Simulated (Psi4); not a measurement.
**Run report: BOF, property calculation**

System: BOF.
Method: CASSCF/6-31G*, RHF (Psi4 1.11).

The geometry comes from this level: PBE0-D4/def2-TZVP.

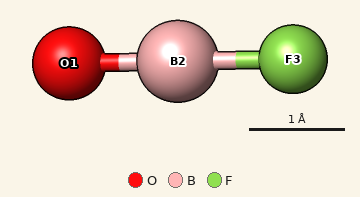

Figure 1. The structure as given in the input (ball-and-stick view, seen at a tilt; atoms are numbered from 1 in the order of the input). Bond lengths as drawn: B–F 1.28 Å and B–O 1.21 Å.

Input (run.py)
```python
import psi4

psi4.set_memory(1600000000)
psi4.set_num_threads(1)
psi4.core.set_output_file('run.log', False)

geom = psi4.geometry("""
0 1
O      0.983100    -0.565100     0.479900
B      0.020300    -0.011600     0.009900
F     -1.003400     0.576800    -0.489800
symmetry c1
""")

psi4.set_options({
    'basis': '6-31G*',
    'puream': True,
    'scf_type': 'df',
    'restricted_docc': [9],
    'active': [4],
    'mcscf_type': 'df',
    'mcscf_maxiter': 80,
    'mcscf_r_convergence': 0.0001,
    'mcscf_e_convergence': 1e-06,
    'nat_orbs': True,
})

E, wfn = psi4.energy("casscf", return_wfn=True)
psi4.oeprop(wfn, "DIPOLE", "QUADRUPOLE", "MULLIKEN_CHARGES", "LOWDIN_CHARGES")
print(f'casscf energy: {E:.10f} Eh')
```

Run on 1 thread of Intel Xeon (Sapphire Rapids), 16 GiB of memory available, shared host.

Command:
```bash
python run.py
```

Output
```
=> Loading Basis Set <=

    Name: 6-31G*
    Role: ORBITAL
    Keyword: BASIS

         ---------------------------------------------------------
                                   SCF
                              RHF Reference
                        1 Threads,   1525 MiB Core
         ---------------------------------------------------------

  ==> Geometry <==

    Molecular point group: c1
    Full point group: C1

    Geometry (in Angstrom), charge = 0, multiplicity = 1:

       Center              X                  Y                   Z               Mass
    ------------   -----------------  -----------------  -----------------  -----------------
         O            0.000039578204    -0.000002129616     1.316131406534    15.994914619570
         B            0.000039578204    -0.000002129616     0.110210144594    11.009305360000
         F           -0.000056256230     0.000003027024    -1.171927262547    18.998403162730

  Running in c1 symmetry.

  Rotational constants: A = 933332776.82039  B =      0.31257  C =      0.31257 [cm^-1]
  Rotational constants: A = 27980612729495.05859  B =   9370.53045  C =   9370.53045 [MHz]
  Nuclear repulsion =   51.438950129702292

  Charge       = 0
  Multiplicity = 1
  Electrons    = 22
  Nalpha       = 11
  Nbeta        = 11

  ==> Algorithm <==

  SCF Algorithm Type is DF.
  DIIS enabled.
  MOM disabled.
  Fractional occupation disabled.
  Guess Type is SAD.
  Energy threshold   = 1.00e-08
  Density threshold  = 1.00e-08
  Integral threshold = 1.00e-12

  ==> Primary Basis <==

  Basis Set: 6-31G*
    Blend: 6-31G*
    Number of shells: 18
    Number of basis functions: 42
    Number of Cartesian functions: 45
    Spherical Harmonics?: true
    Max angular momentum: 2

   => Loading Basis Set <=

    Name: (6-31G* AUX)
    Role: JKFIT
    Keyword: DF_BASIS_SCF

  ==> Integral Setup <==

  DFHelper Memory: AOs need 0.003 GiB; user supplied 1.118 GiB.
  SCF_SUBTYPE=INCORE selected. In-core MEM_DF algorithm will be used.
  Using in-core AOs.

  ==> MemDFJK: Density-Fitted J/K Matrices <==

    J tasked:                   Yes
    K tasked:                   Yes
    wK tasked:                   No
    Memory [MiB]:              1144
    Algorithm:                 Core
    Schwarz Cutoff:           1E-12
    Mask sparsity (%):       0.1134
    Fitting Condition:        1E-10

   => Auxiliary Basis Set <=

  Basis Set: (6-31G* AUX)
    Blend: CC-PVDZ-JKFIT
    Number of shells: 72
    Number of basis functions: 210
    Number of Cartesian functions: 243
    Spherical Harmonics?: true
    Max angular momentum: 3

  Minimum eigenvalue in the overlap matrix is 1.4041090891E-02.
  Reciprocal condition number of the overlap matrix is 4.1112608752E-03.
    Using symmetric orthogonalization.

  ==> Pre-Iterations <==

  SCF Guess: Superposition of Atomic Densities via on-the-fly atomic UHF (no occupation information).

   -------------------------
    Irrep   Nso     Nmo
   -------------------------
     A         42      42
   -------------------------
    Total      42      42
   -------------------------

  ==> Iterations <==

                           Total Energy        Delta E     RMS |[F,P]|

   @DF-RHF iter SAD:  -198.08677791369010   -1.98087e+02   0.00000e+00
   @DF-RHF iter   1:  -198.94791145386210   -8.61134e-01   1.33349e-02 ADIIS/DIIS
   @DF-RHF iter   2:  -198.99389588496163   -4.59844e-02   1.10670e-02 ADIIS/DIIS
   @DF-RHF iter   3:  -199.07274818789534   -7.88523e-02   6.53497e-04 ADIIS/DIIS
   @DF-RHF iter   4:  -199.07308383805281   -3.35650e-04   3.04183e-04 ADIIS/DIIS
   @DF-RHF iter   5:  -199.07314687657933   -6.30385e-05   5.17422e-05 DIIS
   @DF-RHF iter   6:  -199.07315178907521   -4.91250e-06   1.20465e-05 DIIS
   @DF-RHF iter   7:  -199.07315210795966   -3.18884e-07   2.24047e-06 DIIS
   @DF-RHF iter   8:  -199.07315211933982   -1.13802e-08   4.84146e-07 DIIS
   @DF-RHF iter   9:  -199.07315211985363   -5.13808e-10   1.04509e-07 DIIS
   @DF-RHF iter  10:  -199.07315211988254   -2.89049e-11   2.53130e-08 DIIS
   @DF-RHF iter  11:  -199.07315211988393   -1.39266e-12   3.23509e-09 DIIS
  Energy and wave function converged.

  ==> Post-Iterations <==

    Orbital Energies [Eh]
    ---------------------

    Doubly Occupied:

       1A    -26.387620     2A    -20.565149     3A     -7.716221
       4A     -1.699125     5A     -1.330809     6A     -0.844142
       7A     -0.756973     8A     -0.756973     9A     -0.624847
      10A     -0.514856    11A     -0.514856

    Virtual:

      12A      0.174210    13A      0.220598    14A      0.220598
      15A      0.413892    16A      0.567675    17A      0.567675
      18A      0.724213    19A      1.095449    20A      1.220472
      21A      1.255864    22A      1.255864    23A      1.390438
      24A      1.390438    25A      1.490827    26A      1.516280
      27A      1.516280    28A      1.603602    29A      1.603602
      30A      1.783017    31A      2.056015    32A      2.056015
      33A      2.231557    34A      2.250310    35A      2.250310
      36A      2.405513    37A      2.405513    38A      2.822571
      39A      3.147236    40A      3.147236    41A      3.445934
      42A      3.769655

    Final Occupation by Irrep:
              A
    DOCC [    11 ]
    NA   [    11 ]
    NB   [    11 ]

  @DF-RHF Final Energy:  -199.07315211988393

   => Energetics <=

    Nuclear Repulsion Energy =             51.4389501297022917
    One-Electron Energy =                -377.6010615259289125
    Two-Electron Energy =                 127.0889592763427061
    Total Energy =                       -199.0731521198839289

Computation Completed

Properties will be evaluated at   0.000000,   0.000000,   0.000000 [a0]

Properties computed using the SCF density matrix

 Multipole Moments:

 ------------------------------------------------------------------------------------
     Multipole            Electronic (a.u.)      Nuclear  (a.u.)        Total (a.u.)
 ------------------------------------------------------------------------------------

 L = 1.  Multiply by 2.5417464519 to convert [e a0] to [Debye]
 Dipole X            :          0.0000341            0.0000155            0.0000496
 Dipole Y            :         -0.0000018           -0.0000008           -0.0000027
 Dipole Z            :         -1.9345729            1.0067641           -0.9278088
 Magnitude           :                                                    0.9278088

 ------------------------------------------------------------------------------------

	total time  =          1 seconds =       0.02 minutes
  Constructing Basis Sets for MCSCF...

   => Loading Basis Set <=

    Name: (6-31G* AUX)
    Role: JKFIT
    Keyword: DF_BASIS_SCF

         ---------------------------------------------------------
                Multi-Configurational Self-Consistent Field
                            (a 'D E T C I' module)

         ---------------------------------------------------------

   ==> Parameters <==

    EX LEVEL       =        4      H0 BLOCKSIZE  =     1000
    VAL EX LEVEL   =        0      H0 GUESS SIZE =     1000
    H0COUPLINGSIZE =        0      H0 COUPLING   =       NO
    MAXITER        =       12      NUM PRINT     =       20
    NUM ROOTS      =        1      ICORE         =        1
    PRINT LVL      =        1      FCI           =      YES
    R CONV         = 1.00e-07      MIXED         =      YES
    E CONV         = 1.00e-06      MIXED4        =      YES
    R4S            =       NO      REPL OTF      =       NO
    DIAG METHOD    =      SEM      FOLLOW ROOT   =        0
    PRECONDITIONER = DAVIDSON      UPDATE        = DAVIDSON
    S              =   0.0000      Ms0           =      YES
    GUESS VECTOR   =  H0BLOCK      OPENTYPE      =     NONE
    COLLAPSE SIZE  =        1      HD AVG        = EVANGELISTI
    MAX NUM VECS   =       13      REF SYM       =     AUTO
    IOPEN        =       NO

    EX ALLOW       =  1  1  1  1
    STATE AVERAGE  =  0(1.00)

   ==> CI Orbital and Space information <==

   ------------------------------------
               Space    Total     A
   ------------------------------------
                 Nso       42    42
                 Nmo       42    42
               Ndocc       11    11
               Nsocc        0     0
   ------------------------------------
               MCSCF Spaces
   ------------------------------------
         Frozen DOCC        0     0
     Restricted DOCC        9     9
              Active        4     4
     Restricted UOCC       29    29
         Frozen UOCC        0     0
   ------------------------------------

   ==> Setting up CI strings <==

    There are 6 alpha and 6 beta strings
    The CI space requires 36 (3.60E+01) determinants and 1 blocks

   ==> Setting up DF-MCSCF integrals <==

  DFHelper Memory: AOs need 0.003 GiB; user supplied 1.192 GiB.
  SCF_SUBTYPE=INCORE selected. In-core MEM_DF algorithm will be used.
  Using in-core AOs.

  ==> MemDFJK: Density-Fitted J/K Matrices <==

    J tasked:                   Yes
    K tasked:                   Yes
    wK tasked:                   No
    Memory [MiB]:              1220
    Algorithm:                 Core
    Schwarz Cutoff:           1E-12
    Mask sparsity (%):       0.1134
    Fitting Condition:        1E-10

   => Auxiliary Basis Set <=

  Basis Set: (6-31G* AUX)
    Blend: CC-PVDZ-JKFIT
    Number of shells: 72
    Number of basis functions: 210
    Number of Cartesian functions: 243
    Spherical Harmonics?: true
    Max angular momentum: 3

  DFHelper Memory: AOs need 0.003 GiB; user supplied 1.192 GiB.
  SCF_SUBTYPE=INCORE selected. In-core MEM_DF algorithm will be used.
  Using in-core AOs.

   ==> Starting DF-MCSCF iterations <==

           Iter         Total Energy       Delta E   Orb RMS    CI RMS  NCI NORB
   @DF-MCSCF  1:   -199.079349568989   -6.1974e-03  2.70e-03  1.54e-13    1    1  Initial CI
   @DF-MCSCF  2:   -199.092632976192   -1.3283e-02  3.28e-03  4.82e-07    5    1  TS
   @DF-MCSCF  3:   -199.095965551749   -3.3326e-03  2.01e-03  3.17e-06    5    1  TS
      Warning! Maxstep = 0.92, scaling to 0.50
   @DF-MCSCF  4:   -199.125763548293   -2.9798e-02  4.49e-03  1.29e-06    6    1  TS, DIIS
   @DF-MCSCF  5:   -199.132229705446   -6.4662e-03  2.25e-03  2.93e-06    5    1  TS, DIIS
   @DF-MCSCF  6:   -199.132997385267   -7.6768e-04  1.73e-03  5.04e-07    5    1  TS, DIIS
   @DF-MCSCF  7:   -199.134200945262   -1.2036e-03  8.85e-04  5.03e-07    5    1  TS, DIIS
   @DF-MCSCF  8:   -199.134558276967   -3.5733e-04  7.17e-04  3.09e-07    5    1  TS, DIIS
   @DF-MCSCF  9:   -199.135160829840   -6.0255e-04  3.44e-04  5.30e-07    5    1  TS, DIIS
   @DF-MCSCF 10:   -199.135329050710   -1.6822e-04  2.52e-04  1.81e-07    5    1  TS, DIIS
   @DF-MCSCF 11:   -199.135410039171   -8.0988e-05  2.07e-04  9.28e-08    5    1  TS, DIIS
   @DF-MCSCF 12:   -199.135573021023   -1.6298e-04  1.87e-04  1.80e-07    5    1  TS, DIIS
   @DF-MCSCF 13:   -199.135707401998   -1.3438e-04  1.76e-04  1.50e-07    5    1  TS, DIIS
   @DF-MCSCF 14:   -199.135794742260   -8.7340e-05  1.47e-04  9.98e-08    5    1  TS, DIIS
   @DF-MCSCF 15:   -199.135874874120   -8.0132e-05  1.24e-04  9.84e-08    5    1  TS, DIIS
   @DF-MCSCF 16:   -199.136018391274   -1.4352e-04  9.37e-05  1.76e-08    6    1  TS, DIIS
   @DF-MCSCF 17:   -199.136018440377   -4.9103e-08  1.00e-04  8.09e-08    4    1  TS, DIIS
   @DF-MCSCF 18:   -199.136040575218   -2.2135e-05  1.25e-04  3.61e-08    5    1  TS, DIIS
   @DF-MCSCF 19:   -199.136037066714    3.5085e-06  1.22e-04  6.37e-09    5    1  TS, DIIS
   @DF-MCSCF 20:   -199.136034570383    2.4963e-06  1.26e-04  1.06e-07    4    1  TS, DIIS
   @DF-MCSCF 21:   -199.136050598875   -1.6028e-05  1.19e-04  2.39e-08    5    1  TS, DIIS
   @DF-MCSCF 22:   -199.136048432887    2.1660e-06  5.47e-05  1.45e-08    5    1  TS, DIIS
   @DF-MCSCF 23:   -199.136060093350   -1.1660e-05  4.24e-05  1.93e-08    5    1  TS, DIIS
   @DF-MCSCF 24:   -199.136063595993   -3.5026e-06  3.33e-05  9.42e-09    5    1  TS, DIIS
   @DF-MCSCF 25:   -199.136076428925   -1.2833e-05  2.77e-05  1.98e-08    5    1  TS, DIIS
   @DF-MCSCF 26:   -199.136078503677   -2.0748e-06  1.85e-05  6.65e-09    5    1  TS, DIIS
   @DF-MCSCF 27:   -199.136081607374   -3.1037e-06  1.13e-05  6.90e-09    5    1  TS, DIIS
   @DF-MCSCF 28:   -199.136083066698   -1.4593e-06  8.07e-06  2.16e-09    5    1  TS, DIIS
   @DF-MCSCF 29:   -199.136084108337   -1.0416e-06  4.89e-06  2.40e-09    5    1  TS, DIIS
   @DF-MCSCF 30:   -199.136084616124   -5.0779e-07  4.64e-06  1.22e-09    5    1  TS, DIIS

          @DF-MCSCF has converged!

   @DF-MCSCF Final Energy: -199.136084616123981

   Computing CI Natural Orbitals

   ==> Starting CI iterations <==

    H0 Block Eigenvalue = -199.13608462

    Simultaneous Expansion Method (Block Davidson Method)
    Using 1 initial trial vectors

     Iter   Root       Total Energy       Delta E      C RMS

   @CI  0:     0   -199.136084616124   -5.7342E+00   7.4913E-14
    Warning: Norm of correction (root 0) is < 1.0E-13
   @CI  1:     0   -199.136084616124   0.0000E+00   7.5683E-14 c

   ==> Energetics <==

    SCF energy =         -199.073152119883929
    Total MCSCF energy = -199.136084616123981

   ==> MCSCF root 0 information <==

    MCSCF Root 0 energy =  -199.136084616123924

   Active Space Natural occupation numbers:

         A   1.964475         A   1.964475         A   0.035525
         A   0.035525

   The 20 most important determinants:

    *   1   -0.982333  (    0,    0)  10AX 11AX
    *   2    0.097019  (    1,    1)  10AX 12AX
    *   3    0.097018  (    4,    4)  11AX 13AX
    *   4    0.068452  (    1,    4)  10AA 11AB 12AA 13AB
    *   5    0.068452  (    4,    1)  10AB 11AA 12AB 13AA
    *   6    0.051950  (    0,    5)  10AA 11AA 12AB 13AB
    *   7    0.051950  (    5,    0)  10AB 11AB 12AA 13AA
    *   8   -0.020864  (    5,    5)  12AX 13AX
    *   9    0.016501  (    2,    3)  10AB 11AA 12AA 13AB
    *  10    0.016501  (    3,    2)  10AA 11AB 12AB 13AA
    *  11    0.012066  (    2,    2)  11AX 12AX
    *  12    0.012066  (    3,    3)  10AX 13AX
    *  13   -0.006050  (    1,    5)  10AA 12AX 13AB
    *  14   -0.006050  (    5,    1)  10AB 12AX 13AA
    *  15   -0.006050  (    4,    5)  11AA 12AB 13AX
    *  16   -0.006050  (    5,    4)  11AB 12AA 13AX
    *  17   -0.001555  (    0,    1)  10AX 11AA 12AB
    *  18   -0.001555  (    1,    0)  10AX 11AB 12AA
    *  19   -0.001555  (    0,    4)  10AA 11AX 13AB
    *  20   -0.001555  (    4,    0)  10AB 11AX 13AA

Properties will be evaluated at   0.000000,   0.000000,   0.000000 [a0]

Properties computed using the CASSCF density matrix

 Multipole Moments:

 ------------------------------------------------------------------------------------
     Multipole            Electronic (a.u.)      Nuclear  (a.u.)        Total (a.u.)
 ------------------------------------------------------------------------------------

 L = 1.  Multiply by 2.5417464519 to convert [e a0] to [Debye]
 Dipole X            :         -0.0016058            0.0000155           -0.0015903
 Dipole Y            :          0.0000863           -0.0000008            0.0000855
 Dipole Z            :         -1.7260605            1.0067641           -0.7192964
 Magnitude           :                                                    0.7192982

 ------------------------------------------------------------------------------------

Properties will be evaluated at   0.000000,   0.000000,   0.000000 [a0]
OEProp: No title given, name of density matrix used for the following properties is 'T'

 Multipole Moments:

 ------------------------------------------------------------------------------------
     Multipole            Electronic (a.u.)      Nuclear  (a.u.)        Total (a.u.)
 ------------------------------------------------------------------------------------

 L = 1.  Multiply by 2.5417464519 to convert [e a0] to [Debye]
 Dipole X            :         -0.0016058            0.0000155           -0.0015903
 Dipole Y            :          0.0000863           -0.0000008            0.0000855
 Dipole Z            :         -1.7260605            1.0067641           -0.7192964
 Magnitude           :                                                    0.7192982

 L = 2.  Multiply by 1.3450342976 to convert [e a0^2] to [Debye ang]
 Quadrupole XX       :        -10.2751903            0.0000002          -10.2751901
 Quadrupole XY       :          0.0000004           -0.0000000            0.0000004
 Quadrupole XZ       :         -0.0057657            0.0036849           -0.0020808
 Quadrupole YY       :        -10.2751821            0.0000000          -10.2751821
 Quadrupole YZ       :          0.0003102           -0.0001983            0.0001119
 Quadrupole ZZ       :       -108.5773546           93.8442555          -14.7330991
 Traceless XX        :         32.7673853          -31.2814184            1.4859670
 Traceless YY        :         32.7673936          -31.2814185            1.4859750
 Traceless ZZ        :        -65.5347789           62.5628369           -2.9719420

 ------------------------------------------------------------------------------------
  Mulliken Charges: (a.u.)
   Center  Symbol    Alpha    Beta     Spin     Total
       1     O     4.19458  4.19458  0.00000 -0.38916
       2     B     2.14912  2.14912  0.00000  0.70175
       3     F     4.65630  4.65630  0.00000 -0.31259

   Total alpha = 11.00000, Total beta = 11.00000, Total charge = -0.00000

  Lowdin Charges: (a.u.)
   Center  Symbol    Alpha    Beta     Spin     Total
       1     O     4.05207  4.05207  0.00000 -0.10414
       2     B     2.45120  2.45120  0.00000  0.09760
       3     F     4.49673  4.49673  0.00000  0.00654

  Total alpha = 11.00000, Total beta = 11.00000, Total charge = -0.00000
```

Standard output
```
casscf energy: -199.1360846161 Eh
```

Results in brief

```json
{"quantity": "outcome", "value": "converged"}
{"quantity": "total energy", "value": "−199.136085 hartree"}
{"quantity": "SCF energy", "value": "−199.073152 hartree"}
{"quantity": "CASSCF energy", "value": "−199.136085 hartree"}
{"quantity": "correlation energy", "value": "−0.062932 hartree"}
{"quantity": "basis functions", "value": "42"}
{"quantity": "wall time", "value": "3.3 s"}
{"quantity": "peak memory", "value": "0.2 GiB"}
```

The record of the run, not the program, notes: active space taken by orbital order; may be a local solution.
